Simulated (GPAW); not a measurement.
# Core-hole calculation of the Ni K edge in BaNi2P4 (I4/mmm)

What does one-electron theory with a core hole give for the Ni K edge of BaNi2P4 (I4/mmm)?

Main program and level: GPAW 26.7.0; X-ray absorption from dipole matrix elements to empty bands, plane-wave PAW LDA.

## (1) Starting point

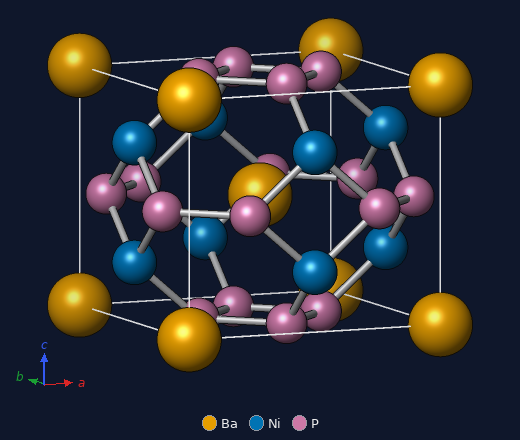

The cell as given, slightly off an axis (barium orange, nickel blue, phosphorus pink). This picture shows the conventional cell, with its axes. Some periodic images of atoms are drawn too.

## (2) Ground state of the crystal

The ground state comes first: it tells whether the system has a gap, which decides how the excited electron is treated.

The input, scf.py:

```python
import numpy as np
from ase import Atoms
from ase.parallel import parprint, paropen
from gpaw import GPAW, PW, FermiDirac, Mixer, MixerDif, setup_paths
from gpaw.test import gen
setup_paths.insert(0, '.')
gen('Ni', name='nch1s', xcname='LDA', corehole=(1, 0, 0), write_xml=True)
from gpaw.mpi import world
world.barrier()

atoms = Atoms('BaNi2P4',
    cell=[[-3.2656907, 3.2656907, 2.88242668],
     [3.2656907, -3.2656907, 2.88242668],
     [3.2656907, 3.2656907, -2.88242668]],
    scaled_positions=[[0, 0, 0],
     [0.75, 0.25, 0.5],
     [0.25, 0.75, 0.5],
     [0.25714661, 0.5, 0.75714661],
     [0.5, 0.25714661, 0.75714661],
     [0.5, 0.74285339, 0.24285339],
     [0.74285339, 0.5, 0.24285339]],
    magmoms=[0.0, 2.0, 2.0, 0.0, 0.0, 0.0, 0.0],
    pbc=True)
atoms.calc = calc = GPAW(legacy_gpaw=True, mode=PW(430), xc='LDA', setups={1: 'nch1s'},
    kpts={'size': (5, 5, 5), 'gamma': True}, occupations=FermiDirac(0.05),
    charge=0, mixer=MixerDif(0.05, 8, 50), maxiter=150,
    convergence={'density': 0.0001}, txt='scf.txt')
energy = atoms.get_potential_energy() + calc.get_reference_energy()
ef = calc.get_fermi_level()
out = dict(energy=energy, fermi=ef, forces=atoms.get_forces().tolist(), magmoms=atoms.get_magnetic_moments().tolist())
parprint(f'all-electron energy {energy:.4f} eV, Fermi level {ef:.4f} eV')
ev = np.array([[calc.get_eigenvalues(k, s) for k in range(len(calc.get_ibz_k_points()))] for s in range(calc.get_number_of_spins())])
out['homo'], out['lumo'], out['counts'] = ev[ev < ef].max(), ev[ev > ef].min(), sorted(set((ev < ef).sum((0, 2)).tolist()))
out['filled'] = (ev[:, 0] < ef).sum(1).tolist()
import json
with paropen('out.json', 'w') as f:
    json.dump(out, f)
```

Launch:

```bash
$ OMP_NUM_THREADS=1 mpirun -n 4 gpaw python scf.py
```

Numbers of over 12 decimals in the logs are rounded to 6 here.

Log:

```text
Input parameters:
  convergence: {density: 0.0001}
  kpts: {gamma: True,
         size: (5, 5, 5)}
  maxiter: 150
  mixer: {backend: pulay,
          beta: 0.05,
          method: difference,
          nmaxold: 8,
          weight: 50}
  mode: {ecut: 430.0,
         name: pw}
  occupations: {fixmagmom: False,
                name: fermi-dirac,
                width: 0.05}
  setups: {1: nch1s}

Initialize ...

[... PAW data sets ...]

Reference energy: -340799.388522  # eV

Spin-polarized calculation.
Initial magnetic moment: 4.000000

[... convergence settings ...]
Symmetries present (total): 8
  [... symmetry matrices ...]

125 k-points: 5 x 5 x 5 Monkhorst-Pack grid
18 k-points in the irreducible part of the Brillouin zone
       k-points in crystal coordinates                weights
   0:     0.00000000    0.00000000    0.00000000          1/125
   1:     0.20000000   -0.20000000    0.00000000          4/125
   2:     0.20000000   -0.20000000    0.20000000          4/125
   3:     0.20000000    0.00000000    0.00000000          8/125
   4:     0.20000000    0.20000000   -0.20000000          2/125
   5:     0.40000000   -0.40000000    0.00000000          4/125
   6:     0.40000000   -0.40000000    0.20000000          8/125
   7:     0.40000000   -0.40000000    0.40000000          4/125
   8:     0.40000000   -0.20000000    0.00000000         16/125
   9:     0.40000000   -0.20000000    0.20000000          8/125
          ...
  17:     0.40000000    0.40000000    0.40000000          8/125

Wave functions: Plane wave expansion
  Cutoff energy: 430.000 eV
  Number of coefficients (min, max): 2462, 2505
  Pulay-stress correction: 0.000000 eV/Ang^3 (de/decut=0.000000)
  Using FFTW library
  Wavefunction extrapolation:
    Improved wavefunction reuse through dual PAW basis

Occupation numbers: Fermi-Dirac:
  width: 0.0500  # eV

Eigensolver
   Davidson(niter=2)

Densities:
  Coarse grid: 27*27*27 grid
  Fine grid: 54*54*54 grid
  Total Charge: 0.000000

Density mixing:
  Method: difference
  Backend: pulay
  Linear mixing parameter: 0.05
  old densities: 8
  Width of damping distribution: 1.1
  Damping of long wavelength oscillations: 50

[... Hamiltonian set-up ...]
Number of atoms: 7
Number of atomic orbitals: 45
Number of bands in calculation: 44
Number of valence electrons: 62
Bands to converge: occupied

... initialized

Initializing position-dependent things.

Density initialized from atomic densities
Creating initial wave functions:
  44 bands from LCAO basis set

        P
         NiP

             P Ni
                P
       Ba

Atomic positions and initial magnetic moments

Positions:
   0 Ba     0.000000    0.000000    0.000000    ( 0.0000,  0.0000,  0.0000)
   1 Ni     0.000000    3.265691    1.441213    ( 0.0000,  0.0000,  2.0000)
   2 Ni     3.265691    0.000000    1.441213    ( 0.0000,  0.0000,  2.0000)
   3 P      3.265691    1.679523   -0.000000    ( 0.0000,  0.0000,  0.0000)
   4 P      1.679523    3.265691   -0.000000    ( 0.0000,  0.0000,  0.0000)
   5 P      1.586168    0.000000    2.882427    ( 0.0000,  0.0000,  0.0000)
   6 P     -0.000000    1.586168    2.882427    ( 0.0000,  0.0000,  0.0000)

Unit cell:
           periodic     x           y           z      points  spacing
  1. axis:    yes   -3.265691    3.265691    2.882427    27     0.1601
  2. axis:    yes    3.265691   -3.265691    2.882427    27     0.1601
  3. axis:    yes    3.265691    3.265691   -2.882427    27     0.1711

  Lengths:   5.444066   5.444066   5.444066
  Angles:  106.279908 106.279908 116.061762

Effective grid spacing dv^(1/3) = 0.1842

iter:   1   -48.721294                   +4.0085
iter:   2   -49.035034   -0.43  -1.24    +1.5243
iter:   3   -48.696566   -0.88  -1.29    +0.1782
iter:   4   -48.762854   -1.64  -1.41    +0.1525
iter:   5   -48.391005   -2.00  -1.45    +0.0467
iter:   6   -48.395374   -3.15  -1.92    +0.0030
iter:   7   -48.446855   -2.53  -1.91    -0.0042
iter:   8   -48.452719   -2.70  -1.85    -0.0018
iter:   9   -48.387044   -3.05  -2.02    -0.0007
iter:  10   -48.388802   -2.97  -2.06    +0.0001
iter:  11   -48.374031c  -3.89  -2.03    -0.0000
iter:  12   -48.378790c  -4.29  -2.11    -0.0000
iter:  13   -48.381542c  -4.95  -2.09    -0.0000
iter:  14   -48.347019   -3.18  -2.07    -0.0000
iter:  15   -48.346796   -4.11  -3.03    -0.0000
iter:  16   -48.346385c  -5.05  -3.18    -0.0000
iter:  17   -48.346449c  -5.45  -3.47    -0.0000
iter:  18   -48.346431c  -6.44  -3.46    -0.0000
iter:  19   -48.346398c  -6.47  -3.68    -0.0000
iter:  20   -48.346403c  -5.81  -3.69    -0.0000
iter:  21   -48.346379c  -6.33  -3.76    -0.0000
iter:  22   -48.346376c  -7.25  -4.38c   -0.0000
iter:  23   -48.346376c  -8.43c -4.97c   +0.0000

Converged after 23 iterations.

Dipole moment: (0.000000, -0.000000, 0.000000) |e|*Ang

Total magnetic moment: (0.000000, 0.000000, 0.000000)
Local magnetic moments:
   0 Ba ( 0.000000,  0.000000, -0.000000)
   1 Ni ( 0.000000,  0.000000,  0.000000)
   2 Ni ( 0.000000,  0.000000,  0.000000)
   3 P  ( 0.000000,  0.000000,  0.000000)
   4 P  ( 0.000000,  0.000000,  0.000000)
   5 P  ( 0.000000,  0.000000,  0.000000)
   6 P  ( 0.000000,  0.000000,  0.000000)

Energy contributions relative to reference atoms: (reference = -340799.388522)

Kinetic:        +35.674596
Potential:      -26.003648
External:        +0.000000
XC:             -57.970619
Entropy (-ST):   -0.016588
Local:           -0.038410
SIC:             +0.000000
--------------------------
Free energy:    -48.354670
Extrapolated:   -48.346376

Spin contamination: 0.000000 electrons
Showing only first 2 kpts
                      Up                     Down
 Kpt  Band  Eigenvalues  Occupancy  Eigenvalues  Occupancy
  0    29      6.78596    1.00000      6.78596    1.00000
  0    30      7.40094    1.00000      7.40094    1.00000
  0    31      7.53700    1.00000      7.53700    1.00000
  0    32      9.86366    0.00000      9.86366    0.00000

  1    29      7.08477    1.00000      7.08477    1.00000
  1    30      7.51309    1.00000      7.51309    1.00000
  1    31      7.82180    0.99997      7.82180    0.99997
  1    32     10.05240    0.00000     10.05240    0.00000

Fermi level: 8.34302

No gap
No difference between direct/indirect transitions

Forces in eV/Ang:
  0 Ba   -0.00000   -0.00000    0.00000
  1 Ni    0.00000    0.00000    0.00000
  2 Ni    0.00000    0.00000   -0.00000
  3 P     0.00000   -0.30406   -0.00000
  4 P    -0.30406    0.00000    0.00000
  5 P     0.30406    0.00000    0.00000
  6 P     0.00000    0.30406   -0.00000
Scalar-relativistic atomic LDA calculation for Ni (Nickel, Z=28)
Core hole in 1s state (1s occupation: 2.0)
600 radial gridpoints.
|------------------------------------------------|
|------------------------------------------------|
[... the atom generator's iteration count ...]

Energy contributions:
-------------------------
Kinetic:    +1537.751258
XC:           -60.699976
Potential:  -2994.820198
-------------------------
Total:      -1517.768916

state      eigenvalue         ekin         rmax
-----------------------------------------------
1s^2.0 :  -301.035028   388.934024        0.035
2s^2.0 :   -35.997604    72.392377        0.205
2p^6.0 :   -31.023259    70.728959        0.165
3s^2.0 :    -4.059448    15.962886        0.640
3p^6.0 :    -2.618967    14.035345        0.646
3d^8.0 :    -0.335915     8.991402        0.627
4s^2.0 :    -0.215280     1.327822        2.220
4p^0.0 :    -0.049170     0.563687        3.144
-----------------------------------------------
(units: Bohr and Hartree)

Generating PAW setup
Kinetic energy of the core from tauc = 1391.507298
Cutoffs:
rc(s)=2.200
rc(p)=2.280
rc(d)=2.150
rc(vbar)=2.220
rc(comp)=2.180
rc(nct)=2.280

Kinetic energy of the core states: 1378.952329
Charge: 0.0
Core electrons: 12.0
Valence electrons: 16.0
Pseudo-core charge: 0.043714
Shape function alpha=2.104
Pseudo-electron charge 4.284307
state    eigenvalue         norm
--------------------------------
4s(2) :    -0.215280     1.060160
*s    :     0.784720
3p(6) :    -2.618967     0.052480
4p(0) :    -0.049170     1.003908
3d(8) :    -0.335915     0.225674
*d    :     0.664085
--------------------------------

Diagonalizing with gridspacing h=0.050

state   all-electron     PAW
-------------------------------
4s:      -0.215280    -0.215531
3p:      -2.618967    -2.619713
3d:      -0.335915    -0.336667
*f:                    0.071842
-------------------------------
all-electron energy -340847.7349 eV, Fermi level 8.3430 eV
```

Elapsed: 42 s, on 4 MPI ranks of Arm Neoverse V2, shared host; peak memory 0.3 GiB; 2.8 min of CPU time.

The mesh shows no gap, so the system is treated as a metal and the core electron is put at the Fermi level (neutral cell).

## (3) Reference energy of the supercell

The photon energy needs a difference of total energies, so the cell and mesh of the coming hole run are first run without a hole.

Changes to scf.py since step 2:

```diff
@@ -10,17 +10,31 @@
 
-atoms = Atoms('BaNi2P4',
-    cell=[[-3.2656907, 3.2656907, 2.88242668],
-     [3.2656907, -3.2656907, 2.88242668],
-     [3.2656907, 3.2656907, -2.88242668]],
+atoms = Atoms('Ba3Ni6P12',
+    cell=[[0, 6.53138141, 0],
+     [6.53138141, 0, 0],
+     [-3.2656907, -3.2656907, -8.64728004]],
     scaled_positions=[[0, 0, 0],
+     [0.66666667, 0.66666667, 0.33333333],
+     [0.33333333, 0.33333333, 0.66666667],
+     [0.41666667, 0.91666667, 0.83333333],
+     [0.08333333, 0.58333333, 0.16666667],
      [0.75, 0.25, 0.5],
+     [0.91666667, 0.41666667, 0.83333333],
+     [0.58333333, 0.08333333, 0.16666667],
      [0.25, 0.75, 0.5],
-     [0.25714661, 0.5, 0.75714661],
-     [0.5, 0.25714661, 0.75714661],
-     [0.5, 0.74285339, 0.24285339],
-     [0.74285339, 0.5, 0.24285339]],
-    magmoms=[0.0, 2.0, 2.0, 0.0, 0.0, 0.0, 0.0],
+     [0.25714661, 0.5, 0],
+     [0.92381328, 0.16666667, 0.33333333],
+     [0.59047994, 0.83333333, 0.66666667],
+     [0.5, 0.25714661, 0],
+     [0.16666667, 0.92381328, 0.33333333],
+     [0.83333333, 0.59047994, 0.66666667],
+     [0.83333333, 0.07618672, 0.66666667],
+     [0.5, 0.74285339, 0],
+     [0.16666667, 0.40952006, 0.33333333],
+     [0.07618672, 0.83333333, 0.66666667],
+     [0.74285339, 0.5, 0],
+     [0.40952006, 0.16666667, 0.33333333]],
+    magmoms=[0.0, 0.0, 0.0, 2.0, 2.0, 2.0, 2.0, 2.0, 2.0, 0.0, 0.0, 0.0, 0.0, 0.0, 0.0, 0.0, 0.0, 0.0, 0.0, 0.0, 0.0],
     pbc=True)
-atoms.calc = calc = GPAW(legacy_gpaw=True, mode=PW(430), xc='LDA', setups={1: 'nch1s'},
-    kpts={'size': (5, 5, 5), 'gamma': True}, occupations=FermiDirac(0.05),
+atoms.calc = calc = GPAW(legacy_gpaw=True, mode=PW(430), xc='LDA', setups={3: 'nch1s'},
+    kpts={'size': (3, 3, 3), 'gamma': True}, occupations=FermiDirac(0.1),
     charge=0, mixer=MixerDif(0.05, 8, 50), maxiter=150,
```

Log:

```text
Input parameters:
  convergence: {density: 0.0001}
  kpts: {gamma: True,
         size: (3, 3, 3)}
  maxiter: 150
  mixer: {backend: pulay,
          beta: 0.05,
          method: difference,
          nmaxold: 8,
          weight: 50}
  mode: {ecut: 430.0,
         name: pw}
  occupations: {fixmagmom: False,
                name: fermi-dirac,
                width: 0.1}
  setups: {3: nch1s}

Initialize ...

[...]
*s    :     0.784720
3p(6) :    -2.618967     0.052480
4p(0) :    -0.049170     1.003908
3d(8) :    -0.335915     0.225674
*d    :     0.664085
--------------------------------

Diagonalizing with gridspacing h=0.050

state   all-electron     PAW
-------------------------------
4s:      -0.215280    -0.215531
3p:      -2.618967    -2.619713
3d:      -0.335915    -0.336667
*f:                    0.071842
-------------------------------
all-electron energy -1022543.0206 eV, Fermi level 8.3227 eV
[key lines of the parts left out:]
Converged after 17 iterations.
Dipole moment: (-0.000000, 0.000000, 0.000000) |e|*Ang
Free energy:   -145.025397
Fermi level: 8.32267
```

Wall time 3.7 min (4 MPI ranks); peak memory 0.65 GiB; 15 min of CPU time.

Reference energy: -1022543.021 eV with the cores included.

[end of part 1 of 3]

[Banner, clock and machine lines of the logs are left out without a mark of their own.]

[Logs are printed without paths, hosts, clocks, repeated set-up lines and the standing remarks that a program may print on its own settings, such as how far it seeks lower states.]

[Hosts, paths, dates, database ids (printed as entryN), source tags and the programs' standing remarks are cut or masked in the printed files.]

[Lists of maxima count a maximum above −3 eV only where it reaches 4 % of the highest in the window and stands out from its surroundings by 2 % of it (1.5 % where it reaches 55 %); shoulders and weaker maxima are passed over, and of the rest the first, up to two pre-edge ones and the few strongest are named.]
